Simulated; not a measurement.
**NaTiPt3: one candidate of a structure search**

The task: take a trial cell of NaTiPt3 to zero force and stress.

Method: DFT PBE, scalar-relativistic, plane waves, PAW.

### Step 1. The structure to begin with

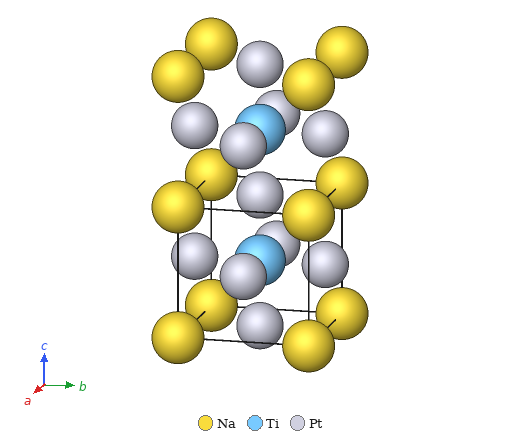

Start, viewed slightly off an axis; sodium yellow, titanium blue, platinum light grey. 1×1×2 cells are drawn. Atoms on the faces are drawn again on the opposite ones.

Coordinates:

```
CELL_PARAMETERS angstrom
4.32085 0.00000 0.00000
0.00000 4.32085 0.00000
0.00000 0.00000 4.32085
ATOMIC_POSITIONS crystal
Na 0.00000 0.00000 0.00000
Ti 0.50000 0.50000 0.50000
Pt 0.00000 0.50000 0.50000
Pt 0.50000 0.00000 0.50000
Pt 0.50000 0.50000 0.00000
```

A structure generator made this guess: species swapped into a database cell of SmBRh3 (Pm-3m, No. 221), with Na on the Sm sites, Ti on the B sites and Pt on the Rh sites. The dimensions are guesses.

### Step 2. The guess as it stands, on a coarse mesh

Input file input.yaml:

```yaml
crystal:
  lattice:
    - [4.32084531, 0.0, 0.0]
    - [0.0, 4.32084531, 0.0]
    - [0.0, 0.0, 4.32084531]
  atoms:
    - { symbol: Na, position: [0.0, 0.0, 0.0] }
    - { symbol: Ti, position: [0.5, 0.5, 0.5] }
    - { symbol: Pt, position: [0.0, 0.5, 0.5] }
    - { symbol: Pt, position: [0.5, 0.0, 0.5] }
    - { symbol: Pt, position: [0.5, 0.5, 0.0] }
basis:
  ecutwfc: 420
kpoints:
  mp_grid: { grid: [4, 4, 4] }
hamiltonian:
  xc: pbe
scf:
  occupations: { method: gaussian, width: 0.1 }
  lower_state_search: "off"
output:
  forces: true
  stress: true
  eigenvalues: true
```

Launch:

```console
$ dft run input.yaml --threads 1 --pin off --max-ram 2048MiB --backend cpu --events-out ev --progress --plain --runs-dir out
```

The log of the run (excerpt; [...] marks lines left out):

```text
[...]
SCF converged after 7 iterations
Free energy (F): -41550.839865 eV
[...]
E sigma→0 (E₀):  -41550.826000 eV
Entropy (-TS):   -0.027729 eV (-5.546 meV/atom)
Fermi energy:    17.056841 eV
[...]
--- Forces (eV/Å), atoms counted from 1 ---
  atom   1  Na    -0.00000000     0.00000000    -0.00000000
  atom   2  Ti     0.00000000    -0.00000000     0.00000000
  atom   3  Pt     0.00000000     0.00000000     0.00000000
  atom   4  Pt     0.00000000    -0.00000000     0.00000000
  atom   5  Pt     0.00000000    -0.00000000    -0.00000000
[...]
--- Stress (GPa, compression-positive) ---
       48.870834      -0.000000       0.000000
       -0.000000      48.870834       0.000000
        0.000000       0.000000      48.870834
  P = ⅓ Tr σ = 48.8708 GPa (488.708 kbar)
--- Band table (eV; the first three rows and the last of 10) ---
[...]
```

It took 1.9 s on 1 thread of Arm Neoverse V2, shared host; peak memory 0.34 GiB.

From the probe: pressure 48.9 GPa, largest force 0.00 eV/Å, gap on this mesh none (metal). A guess like this is first relaxed loosely on the coarse mesh.

### Step 3. A loose first relaxation

input.yaml, as its differences from that of step 2:

```diff
@@ -24 +24,6 @@
   eigenvalues: true
+relax:
+  adjacent_minimum: "off"
+  f_tol: 0.04
+  max_steps: 70
+  cell: { stress_tol: 0.4 }
```

Launch:

```console
$ dft run input.yaml --threads 1 --pin off --max-ram 2048MiB --backend cpu --events-out ev --progress --plain --runs-dir out
```

The log of the run:

```text
Warning: RAYON_NUM_THREADS=1 ignored (pool sized by the plan → 1); use --threads N
Engine: dft, aarch64-unknown-linux-gnu
Pseudopotentials: kind: paw
Pseudopotential: Na, paw, valence charge 9, recommended cutoff 420 eV (normal), Na.paw
Pseudopotential: Ti, paw, valence charge 12, recommended cutoff 420 eV (normal), Ti.paw
Pseudopotential: Pt, paw, valence charge 18, recommended cutoff 420 eV (normal), Pt.paw
Functional definition: PBE
  parameter kappa = 0.804
  parameter beta = 0.06672455060314922
  exchange = pbe_x(kappa = kappa, mu = beta*pi^2/3)
  correlation = pbe_c(beta = beta)
Crystal: 5 atoms, lattice volume = 80.669 Å³
Basis set: ecut = 420 eV, 1575 PW (Γ), exchange–correlation on 60×60×60 points (8 copies of the dense FFT grid, shifted against one another)
Bands: 45, of which v1, the nominal top of the filled ones, is band 38 counted from 1 (37 counted from 0)
Symmetry: 48 space group operations
Space group: Pm-3m (ITA 221), of the structure as read, at distance tolerance 4.3e-5 Å
k-points: 10 of 64
Non-local potential: Na, projectors of the file, l = 0: 3, l = 1: 2, l = 2: 1
Non-local potential: Ti, projectors of the file, l = 0: 3, l = 1: 2, l = 2: 3, l = 3: 1
Non-local potential: Pt, projectors of the file, l = 0: 3, l = 1: 2, l = 2: 2, l = 3: 1
PAW form: soft (Blöchl's): semilocal exchange-correlation on the pseudo side does not see the compensation charge
PAW one-centre angular grid: Na, 110 points (default); XC on 64 Gauss nodes
PAW one-centre angular grid: Ti, 590 points (default); XC on 64 Gauss nodes
PAW one-centre angular grid: Pt, 590 points (default); XC on 64 Gauss nodes
Initial density: superposition of atomic densities (neutral atoms: chi_scale 0, normalization atom), corrected by the library's trained network
Initial wavefunctions: pseudopotential atomic-orbital guess
Functional: x = pbe(κ = 0.804, μ = 0.2195149727645171), c = pbe(β = 0.06672455060314922)
SCF iter   1: F=—  HF=-41550.880936 eV  |F-HF|=—  |Δ(HF+E_count)|=         —  Δρ=1.67e-2  dr2=3.89e-1  ethr=1.77e-3  ⟨swp⟩=5.5  Hψ=1529  notcnv=0
preconditioner: auto → Resta (q_TF=auto, 2.695 Å⁻¹)  ε∞=9.0  [insulator: Δε(μ)=0.187 eV  Ē_g=9.361 eV  σ=0.100 eV  W_gap=0.61  n_scr=26 (ndim 8)  ℏωp=26.5 eV  f_vac=0.000  D(μ)=4.81/eV (n_scr^D=56)  ε∞_Penn≈9.0]
SCF iter   2: F=—  HF=-41550.857249 eV  |F-HF|=—  |Δ(HF+E_count)|=   2.37e-2  Δρ=9.57e-3  dr2=1.43e-1  ethr=5.19e-4  ⟨swp⟩=1.0  Hψ=530  notcnv=0  defer=1
SCF iter   3: F=—  HF=-41550.840193 eV  |F-HF|=—  |Δ(HF+E_count)|=   1.71e-2  Δρ=1.62e-3  dr2=3.62e-3  ethr=1.91e-4  ⟨swp⟩=2.0  Hψ=482  notcnv=0  defer=1
SCF iter   4: F=—  HF=-41550.839804 eV  |F-HF|=—  |Δ(HF+E_count)|=   3.88e-4  Δρ=3.79e-4  dr2=8.66e-5  ethr=4.83e-6  ⟨swp⟩=2.2  Hψ=636  notcnv=0  defer=1
SCF iter   5: F=—  HF=-41550.839869 eV  |F-HF|=—  |Δ(HF+E_count)|=   6.51e-5  Δρ=1.25e-4  dr2=1.92e-5  ethr=1.16e-7  ⟨swp⟩=2.8  Hψ=787  notcnv=0  defer=6
SCF iter   6: F=—  HF=-41550.839866 eV  |F-HF|=—  |Δ(HF+E_count)|=   3.66e-6  Δρ=3.89e-5  dr2=2.52e-6  ethr=2.56e-8  ⟨swp⟩=2.0  Hψ=491  notcnv=0  defer=6
SCF iter   7: F=-41550.839865 eV  HF=-41550.839865 eV  |F-HF|=6.97e-8  |Δ(HF+E_count)|=   9.16e-7  Δρ=1.37e-5  dr2=9.07e-8  ethr=1.33e-10  ⟨swp⟩=7.1  Hψ=2017  notcnv=0
SCF 1 converged in 7 iterations: F = -41550.839865 eV  dr2 = 9.07e-8
relax step   1: F+E_penalty+E_count = -41550.83986484 eV  Δ(F+E_penalty+E_count) = +0.000e0 eV  max|allowed force component| = 6.237e-29 eV/Å  Δτ_max = 0.0000 Å  P = +48.871 GPa  Ω = 80.669 Å³  (7 SCF iters, dr2 threshold 1.00e-7 eV, accepted)
Crystal: 5 atoms, lattice volume = 93.051 Å³
Basis set: ecut = 420 eV, 1839 PW (Γ), exchange–correlation on 60×60×60 points (8 copies of the dense FFT grid, shifted against one another)
Initial density: handed on by an earlier stage of this run
Initial wavefunctions: those handed on with the density
iter 1 solved again at ethr=2.10e-3 eV; its pass at ethr=3.10e-3 eV (dr2=1.57e0 eV) is discarded
SCF iter   1: F=—  HF=-41553.547798 eV  |F-HF|=—  |Δ(HF+E_count)|=         —  Δρ=3.12e-2  dr2=1.58e0  ethr=2.10e-3  ⟨swp⟩=1.0  Hψ=2276  notcnv=0
preconditioner: auto → Kerker (q_TF=auto, 2.632 Å⁻¹)  [metal: Δε(μ)=0.043 eV  Ē_g=8.916 eV  σ=0.100 eV  W_gap=0.24  n_scr=26 (ndim 8)  ℏωp=24.6 eV  f_vac=0.002  D(μ)=4.43/eV (n_scr^D=32)]
SCF iter   2: F=—  HF=-41553.381984 eV  |F-HF|=—  |Δ(HF+E_count)|=   1.66e-1  Δρ=1.79e-2  dr2=5.67e-1  ethr=2.10e-3  ⟨swp⟩=2.1  Hψ=563  notcnv=0
preconditioner: auto → Resta (q_TF=auto, 2.632 Å⁻¹)  ε∞=8.9  [insulator: Δε(μ)=0.137 eV  Ē_g=8.794 eV  σ=0.100 eV  W_gap=0.55  n_scr=26 (ndim 8)  ℏωp=24.6 eV  f_vac=0.002  D(μ)=4.37/eV (n_scr^D=32)  ε∞_Penn≈8.9]
SCF iter   3: F=—  HF=-41553.287494 eV  |F-HF|=—  |Δ(HF+E_count)|=   9.45e-2  Δρ=1.91e-3  dr2=2.16e-3  ethr=7.56e-4  ⟨swp⟩=2.3  Hψ=688  notcnv=0  defer=1
SCF iter   4: F=—  HF=-41553.287577 eV  |F-HF|=—  |Δ(HF+E_count)|=   8.29e-5  Δρ=5.10e-4  dr2=3.41e-4  ethr=2.88e-6  ⟨swp⟩=2.0  Hψ=915  notcnv=0  defer=2
SCF iter   5: F=—  HF=-41553.287860 eV  |F-HF|=—  |Δ(HF+E_count)|=   2.83e-4  Δρ=1.52e-4  dr2=3.09e-5  ethr=4.54e-7  ⟨swp⟩=2.0  Hψ=587  notcnv=0  defer=2
SCF iter   6: F=—  HF=-41553.287851 eV  |F-HF|=—  |Δ(HF+E_count)|=   8.99e-6  Δρ=5.85e-5  dr2=5.19e-6  ethr=4.12e-8  ⟨swp⟩=2.0  Hψ=601  notcnv=0  defer=2
SCF iter   7: F=—  HF=-41553.287851 eV  |F-HF|=—  |Δ(HF+E_count)|=   6.64e-7  Δρ=2.71e-5  dr2=9.56e-7  ethr=6.92e-9  ⟨swp⟩=2.0  Hψ=575  notcnv=0  defer=2
SCF iter   8: F=-41553.287850 eV  HF=-41553.287850 eV  |F-HF|=1.00e-7  |Δ(HF+E_count)|=   1.09e-7  Δρ=8.29e-6  dr2=1.13e-7  ethr=6.67e-10  ⟨swp⟩=7.7  Hψ=1703  notcnv=0
SCF 2 converged in 8 iterations: F = -41553.287850 eV  dr2 = 1.13e-7
relax step   2: F+E_penalty+E_count = -41553.28785030 eV  Δ(F+E_penalty+E_count) = -2.448e0 eV  max|allowed force component| = 1.554e-29 eV/Å  Δτ_max = 0.0000 Å  P = +18.068 GPa  Ω = 93.051 Å³  energy of the carried Pulay correction = -5.490e-3 eV  (8 SCF iters, dr2 threshold 5.00e-7 eV, accepted)
Crystal: 5 atoms, lattice volume = 102.230 Å³
Basis set: ecut = 420 eV, 2007 PW (Γ), exchange–correlation on 60×60×60 points (8 copies of the dense FFT grid, shifted against one another)
iter 1 solved again at ethr=8.96e-4 eV; its pass at ethr=3.10e-3 eV (dr2=6.72e-1 eV) is discarded
SCF iter   1: F=—  HF=-41554.026228 eV  |F-HF|=—  |Δ(HF+E_count)|=         —  Δρ=1.93e-2  dr2=6.82e-1  ethr=8.96e-4  ⟨swp⟩=1.0  Hψ=1904  notcnv=0
preconditioner: auto → Resta (q_TF=auto, 2.591 Å⁻¹)  ε∞=9.0  [insulator: Δε(μ)=0.218 eV  Ē_g=8.295 eV  σ=0.100 eV  W_gap=0.55  n_scr=26 (ndim 8)  ℏωp=23.5 eV  f_vac=0.010  D(μ)=4.14/eV (n_scr^D=32)  ε∞_Penn≈9.0]
SCF iter   2: F=—  HF=-41553.955390 eV  |F-HF|=—  |Δ(HF+E_count)|=   7.08e-2  Δρ=1.05e-2  dr2=2.15e-1  ethr=8.96e-4  ⟨swp⟩=2.0  Hψ=561  notcnv=0
SCF iter   3: F=—  HF=-41553.923852 eV  |F-HF|=—  |Δ(HF+E_count)|=   3.15e-2  Δρ=1.13e-3  dr2=9.42e-4  ethr=2.86e-4  ⟨swp⟩=2.0  Hψ=673  notcnv=0
SCF iter   4: F=—  HF=-41553.923778 eV  |F-HF|=—  |Δ(HF+E_count)|=   7.41e-5  Δρ=3.61e-4  dr2=2.11e-4  ethr=1.26e-6  ⟨swp⟩=2.2  Hψ=775  notcnv=0
SCF iter   5: F=—  HF=-41553.924369 eV  |F-HF|=—  |Δ(HF+E_count)|=   5.91e-4  Δρ=1.18e-4  dr2=3.85e-5  ethr=2.81e-7  ⟨swp⟩=2.0  Hψ=558  notcnv=0
SCF iter   6: F=—  HF=-41553.924353 eV  |F-HF|=—  |Δ(HF+E_count)|=   1.58e-5  Δρ=6.51e-5  dr2=9.39e-6  ethr=5.14e-8  ⟨swp⟩=2.0  Hψ=675  notcnv=0
SCF iter   7: F=—  HF=-41553.924352 eV  |F-HF|=—  |Δ(HF+E_count)|=   1.39e-6  Δρ=2.79e-5  dr2=1.29e-6  ethr=1.25e-8  ⟨swp⟩=2.0  Hψ=559  notcnv=0
SCF iter   8: F=-41553.924352 eV  HF=-41553.924352 eV  |F-HF|=1.06e-8  |Δ(HF+E_count)|=   1.43e-7  Δρ=3.75e-6  dr2=1.80e-8  ethr=6.67e-10  ⟨swp⟩=6.6  Hψ=1623  notcnv=0
SCF 3 converged in 8 iterations: F = -41553.924352 eV  dr2 = 1.80e-8
relax step   3: F+E_penalty+E_count = -41553.92435179 eV  Δ(F+E_penalty+E_count) = -6.365e-1 eV  max|allowed force component| = 2.403e-29 eV/Å  Δτ_max = 0.0000 Å  P = +5.243 GPa  Ω = 102.230 Å³  energy of the carried Pulay correction = -9.084e-3 eV  (8 SCF iters, dr2 threshold 5.00e-7 eV, accepted)
[... 11 lines left out ...]
relax step   4: F+E_penalty+E_count = -41554.00317356 eV  Δ(F+E_penalty+E_count) = -7.882e-2 eV  max|allowed force component| = 1.299e-29 eV/Å  Δτ_max = 0.0000 Å  P = +0.890 GPa  Ω = 106.522 Å³  energy of the carried Pulay correction = -1.065e-2 eV  (6 SCF iters, dr2 threshold 5.00e-7 eV, accepted)
[... 9 lines left out ...]
relax step   5: F+E_penalty+E_count = -41554.00552518 eV  Δ(F+E_penalty+E_count) = -2.352e-3 eV  max|allowed force component| = 1.600e-29 eV/Å  Δτ_max = 0.0000 Å  P = -0.022 GPa  Ω = 107.527 Å³  energy of the carried Pulay correction = -1.100e-2 eV  (5 SCF iters, dr2 threshold 5.00e-7 eV, accepted)
[... 12 lines left out ...]
relax step   6: F+E_penalty+E_count = -41554.04228599 eV  Δ(F+E_penalty+E_count) = -3.676e-2 eV  max|allowed force component| = 2.372e-29 eV/Å  Δτ_max = 0.0000 Å  P = +0.764 GPa  Ω = 107.527 Å³  stress off target by 7.64e-1 GPa  SCF on the basis re-selected at this cell (its energy is not comparable with the rows above)  (7 SCF iters)
[... 10 lines left out ...]
relax step   7: F+E_penalty+E_count = -41554.04440240 eV  Δ(F+E_penalty+E_count) = -2.116e-3 eV  max|allowed force component| = 9.138e-30 eV/Å  Δτ_max = 0.0000 Å  P = +0.112 GPa  Ω = 108.378 Å³  energy of the carried Pulay correction = -2.003e-4 eV  (5 SCF iters, dr2 threshold 5.00e-7 eV, accepted)
iter 1 solved again at ethr=5.12e-7 eV; its pass at ethr=3.10e-3 eV (dr2=3.84e-4 eV) is discarded
SCF iter   1: F=—  HF=-41554.044470 eV  |F-HF|=—  |Δ(HF+E_count)|=         —  Δρ=7.79e-5  dr2=2.05e-7  ethr=5.12e-7  ⟨swp⟩=3.0  Hψ=2500  notcnv=0
eigensolver tolerance schedule: the retry pair's looser diagonalisation over-reported the residual by 1869.03 of it (diagonalisation noise at 0.45 of the residual, at the tolerance the schedule requests for it); recorded, not acted on — ethr = c·dr2/N_el stays at c = 1.0e-1
preconditioner: auto → LDOS  [insulator: Δε(μ)=0.185 eV  Ē_g=7.852 eV  σ=0.100 eV  W_gap=0.57  n_scr=26 (ndim 8)  ℏωp=22.8 eV  f_vac=0.018  D(μ)=4.53/eV (n_scr^D=32)  ε∞_Penn≈9.5  β→1.0]
SCF iter   2: F=—  HF=-41554.044574 eV  |F-HF|=—  |Δ(HF+E_count)|=   1.05e-4  Δρ=5.63e-6  dr2=2.16e-8  ethr=2.74e-10  ⟨swp⟩=2.4  Hψ=837  notcnv=0
SCF iter   3: F=-41554.044574 eV  HF=-41554.044574 eV  |F-HF|=3.78e-10  |Δ(HF+E_count)|=  6.98e-10  Δρ=2.27e-6  dr2=2.82e-9  ethr=4.27e-12  ⟨swp⟩=5.5  Hψ=1672  notcnv=0
SCF 8 converged in 3 iterations: F = -41554.044574 eV  dr2 = 2.82e-9
relax step   8: F+E_penalty+E_count = -41554.04457440 eV  Δ(F+E_penalty+E_count) = -1.720e-4 eV  max|allowed force component| = 2.351e-29 eV/Å  Δτ_max = 0.0000 Å  P = +0.108 GPa  Ω = 108.378 Å³  stress off target by 1.08e-1 GPa  SCF on the basis re-selected at this cell (its energy is not comparable with the rows above)  (3 SCF iters)
basis re-selected at this cell: Δ(F+E_penalty+E_count) = -1.720e-4 eV, ΔP = -0.004 GPa vs the last step (what re-selecting the basis moved, of the pressure what is left beyond the Pulay correction that the steps carried, after the strain that the cell walked since its last selection, with what the two solves' SCF thresholds leave and, on support functions, any second-order correction that the steps lacked; it is no measure of the basis error at this ecutwfc). This SCF's stress stands 1.08e-1 GPa from its target on what of the cell is left free (relax.cell.stress_tol is 4.00e-1 GPa) and its largest allowed force component is 2.35e-29 eV/Å (relax.f_tol is 4.00e-2 eV/Å): within both
SCF converged after 3 iterations
Free energy (F): -41554.044574 eV
Harris-Foulkes:  -41554.044574 eV  (|F-HF|=3.78e-10)
Internal energy: -41554.021935 eV  (E = F + TS)
E sigma→0 (E₀):  -41554.033255 eV
Entropy (-TS):   -0.022639 eV (-4.528 meV/atom)
Fermi energy:    11.186619 eV
--- Per-component energies (eV) ---
  E_band       = -1336.567938
  E_kinetic    = 2312.806730
  E_local      = -9493.678141  (includes V_loc(G=0)·N_el)
  E_nonlocal   = 727.152624
  E_hartree    = 3639.254939
  E_xc         = -919.594605
  E_vxc        = -1077.059710  (∫ρ·V_xc dr)
  E_paw        = -29676.831390  (= ΣΔE_a)
  E_vpaw       = -1084.301820  (= ΣTr[D̂ρ^β])
  E_aug_tail   = 0.000701  (compensation charges beyond the density's cutoff)
  E_ewald      = -8143.132793
  E_smearing   = -0.022639  (= −TS)
  E_closure    = -0.000000  (closes the sum)
  Σ components = -41554.044574   (vs F -41554.044574, Δ=0.00e0)
--- Forces (eV/Å), atoms counted from 1 ---
  atom   1  Na    -0.00000000     0.00000000     0.00000000
  atom   2  Ti    -0.00000000    -0.00000000     0.00000000
  atom   3  Pt    -0.00000000    -0.00000000     0.00000000
  atom   4  Pt    -0.00000000    -0.00000000     0.00000000
  atom   5  Pt     0.00000000    -0.00000000    -0.00000000
  max |Σ_I F_I| component: 3.41e-29 eV/Å
--- Stress (GPa, compression-positive) ---
        0.108157       0.000000       0.000000
        0.000000       0.108157       0.000000
        0.000000       0.000000       0.108157
  P = ⅓ Tr σ = 0.1082 GPa (1.082 kbar)
--- Band table (eV; the first three rows and the last of 10) ---
  k-point 0: bands = ["-86.5572", "-86.5554", "-86.5554", "-46.1699", "-41.2906", "-41.2906", "-41.2906", "-40.5912", "-40.5912", "-40.5912", "-40.5876", "-40.5876", "-40.5876", "-39.9802", "-22.4536", "-22.4536", "-22.4536", "-11.8968", "-11.8968", "-11.8968", "4.6449", "6.4470", "6.4470", "6.4504", "6.4504", "6.4504", "7.3584", "8.2828", "8.2828", "9.5038", "9.5038", "9.5038", "9.9617", "9.9617", "9.9617", "10.4185", "12.1688", "12.1688", "12.8275", "12.8275", "12.8275", "13.9791", "13.9791", "13.9791", "17.7951"]
  k-point 1: bands = ["-86.5570", "-86.5556", "-86.5554", "-46.1777", "-41.2905", "-41.2905", "-41.2738", "-40.5916", "-40.5907", "-40.5907", "-40.5882", "-40.5882", "-40.5876", "-39.9801", "-22.4935", "-22.4545", "-22.4545", "-11.8977", "-11.8968", "-11.8968", "5.0363", "6.4738", "6.4891", "6.7871", "6.7871", "6.8896", "7.6370", "8.2786", "8.5602", "9.2208", "9.2208", "9.4337", "9.5185", "9.5185", "9.9621", "10.1801", "10.3690", "12.0707", "12.9364", "13.1565", "13.1565", "13.9702", "14.2252", "14.2252", "17.1507"]
  k-point 2: bands = ["-86.5566", "-86.5560", "-86.5554", "-46.1855", "-41.2904", "-41.2904", "-41.2570", "-40.5920", "-40.5896", "-40.5896", "-40.5894", "-40.5894", "-40.5877", "-39.9801", "-22.5332", "-22.4555", "-22.4555", "-11.8986", "-11.8969", "-11.8969", "5.4399", "6.4988", "6.5295", "7.3867", "7.3867", "7.8048", "7.8445", "8.3753", "8.3753", "8.4398", "8.9697", "9.0476", "9.3622", "9.4658", "9.4658", "9.7197", "9.9624", "11.9328", "11.9797", "13.1975", "13.1975", "13.9618", "14.8832", "14.8832", "16.6893"]
  k-point 9: bands = ["-86.5560", "-86.5560", "-86.5560", "-46.2166", "-41.2669", "-41.2669", "-41.2372", "-40.6029", "-40.6029", "-40.6029", "-40.5765", "-40.5765", "-40.5765", "-39.9802", "-22.5371", "-22.5371", "-22.5371", "-11.8979", "-11.8979", "-11.8979", "6.9096", "6.9096", "6.9096", "8.1227", "8.5157", "8.5157", "8.5157", "8.7216", "8.7216", "8.7216", "9.8134", "9.8134", "10.1242", "10.1242", "10.1242", "10.2115", "10.2115", "10.2115", "10.7166", "11.3112", "11.3112", "11.8586", "11.8586", "11.8586", "14.1014"]
--- Relaxed structure (6 steps of the walk, 6 accepted, 2 SCFs on fresh bases) ---
  F+E_penalty+E_count = -41554.04457440 eV   max|allowed force component| = 2.351e-29 eV/Å   (the final SCF, on the basis selected at the relaxed cell)
  cell:  # Å, volume = 108.3785 Å³
    - [4.767759549453301, -1.6009292662718895e-33, -3.562970397116386e-33]
    - [-6.018531076210116e-35, 4.767759549453301, 0.0]
    - [-3.562970397116386e-33, 0.0, 4.767759549453301]
  atoms:
    - { symbol: Na, position: [2.251864595077153e-36, -1.3929059345086339e-37, -3.2501138478236135e-37] }
    - { symbol: Ti, position: [0.5, 0.5, 0.5] }
    - { symbol: Pt, position: [-3.319759144760443e-36, 0.5, 0.5] }
    - { symbol: Pt, position: [0.5, -3.714415827052039e-37, 0.5] }
    - { symbol: Pt, position: [0.5, 0.5, -9.286039570346696e-38] }
```

Wall time 17 s (1 thread of Arm Neoverse V2, shared host); peak memory 0.39 GiB.

Step by step:

| step | energy from step 1 (eV/cell) | largest force component (eV/Å) | pressure (GPa) | volume (Å³) |
| --- | --- | --- | --- | --- |
| 1 | 0.0000 | 0.0000 | 48.87 | 80.67 |
| 2 | -2.4480 | 0.0000 | 18.07 | 93.05 |
| 3 | -3.0845 | 0.0000 | 5.24 | 102.23 |
| 4 | -3.1633 | 0.0000 | 0.89 | 106.52 |
| 5 | -3.1657 | 0.0000 | -0.02 | 107.53 |
| 6 | -3.2024 | 0.0000 | 0.76 | 107.53 |
| 7 | -3.2045 | 0.0000 | 0.11 | 108.38 |
| 8 | -3.2047 | 0.0000 | 0.11 | 108.38 |

Step 1 is the start. Steps 6, 8 each repeat the geometry before them on a plane-wave basis chosen anew, so the energy can jump there without any move.

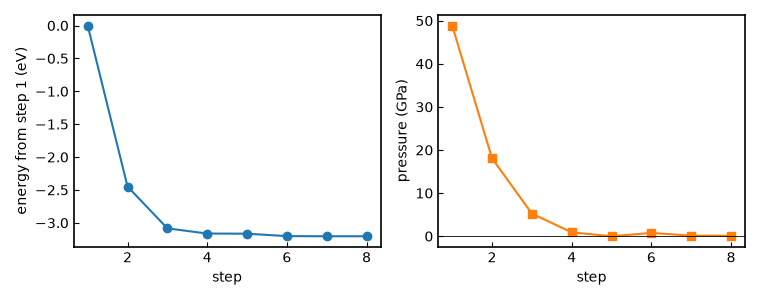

Energy and pressure along the relaxation.

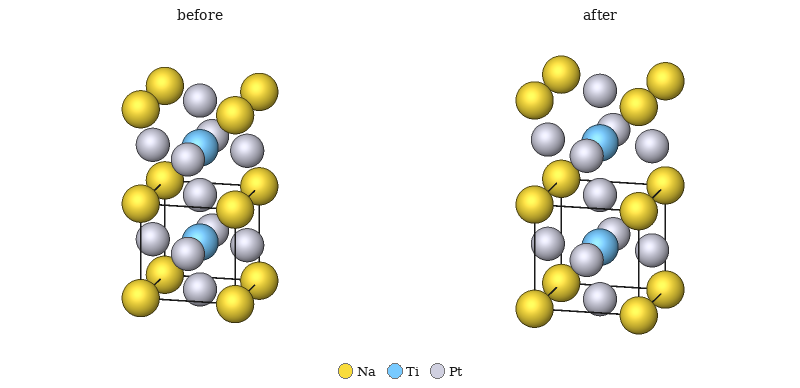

Before and after, at one scale.

|  | before | after | change |
| --- | --- | --- | --- |
| a (Å) | 4.321 | 4.768 | +10.3 % |
| b (Å) | 4.321 | 4.768 | +10.3 % |
| c (Å) | 4.321 | 4.768 | +10.3 % |
| volume (Å³/atom) | 16.13 | 21.68 | +34.3 % |
| shortest distance (Å) | 2.160 | 2.384 | +10.3 % |
| space group (0.01 Å) | Pm-3m | Pm-3m | same |

The run keeps the 48 symmetry operations of the start, so it could not have lowered the symmetry.

[end of part 1 of 2]
